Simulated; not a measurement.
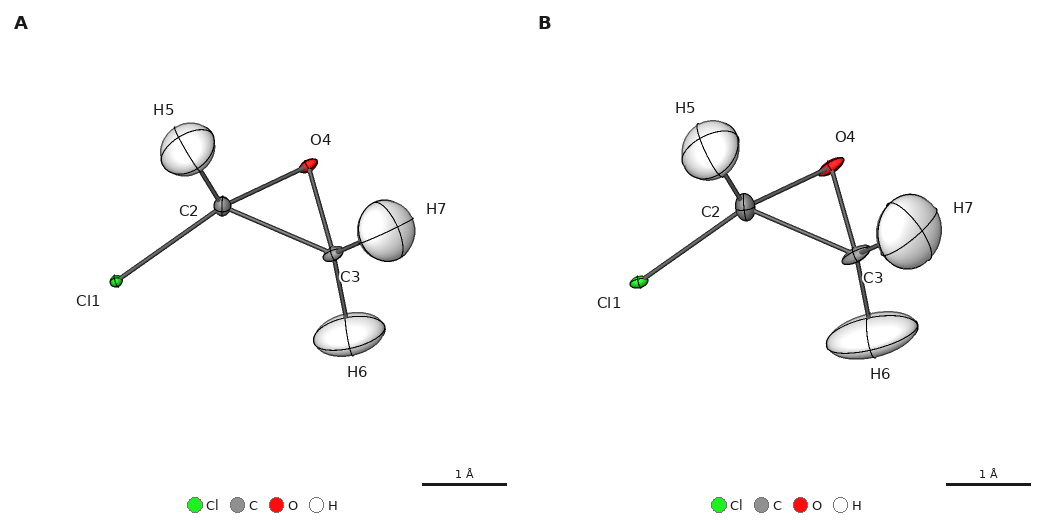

Displacement ellipsoids at the 50 % level, scaled by 2, from the internal vibrations of the free molecule (harmonic, no overall translation or rotation; no half-axis is drawn under 0.075 Å). Vibrations computed with RKS PBE0-D4/def2-TZVP. One panel is for 100 K, the other for 600 K.

Which panel is for 600 K?

Answer. B.

How much does the mean-square displacement of O4 grow, and why?

Answer. U_eq goes from 0.00084 to 0.0015 Å², a factor of 1.8. Modes below kT (417 cm⁻¹ at 600 K) grow about in proportion to T, and the lowest lies at 352 cm⁻¹; the mean-square amplitude of a mode is its zero-point value times coth(ħω/2kT), which comes close to 1 only above about 3kT.

Time and hardware: the PBE0-D4/def2-TZVP vibrational analysis behind this (7 atoms in its input) needed 45 s (wall time) on 4 threads (processor not recorded). The program was a development build.
